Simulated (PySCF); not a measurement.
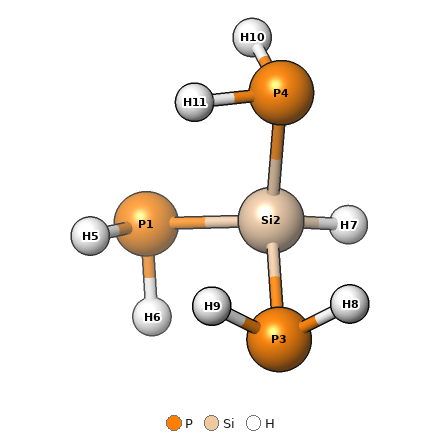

SiP₃H₇, SMILES P[SiH](P)P. Vertical core-electron binding energies by ΔSCF (B3LYP, pcX-2 on the ionised atom, pcseg-1 elsewhere, spin-free X2C; PySCF, at a PBE0-D3(BJ)/def2-SVP geometry (no frequency check)), gas phase, against the vacuum level. One atom of each kind was ionised; within a panel, areas follow the number of like atoms and 2j + 1 (2p levels are split by first-order spin-orbit coupling, an approximation), Gaussians of 0.8 eV full width. Only the regions named are shown.

Q: Predict the P 2p photoelectron lines.

A:
```csv
level,atoms,binding energy (eV)
P 2p1/2,"P1, P3, P4",137.0
P 2p3/2,"P1, P3, P4",136.1
```

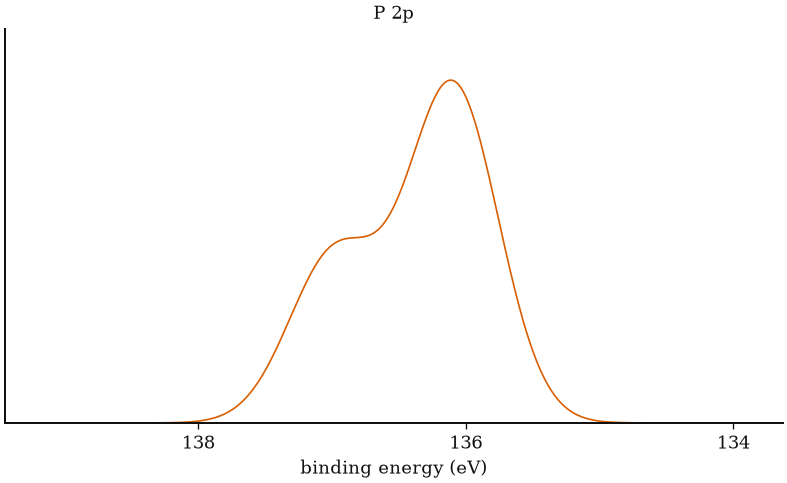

Timing: the PySCF run behind this (11 atoms in its input) took 26 s of wall time on one thread of Arm Neoverse V2, with a peak memory of 0.57 GiB. The host was shared with other jobs, which can slow a run.
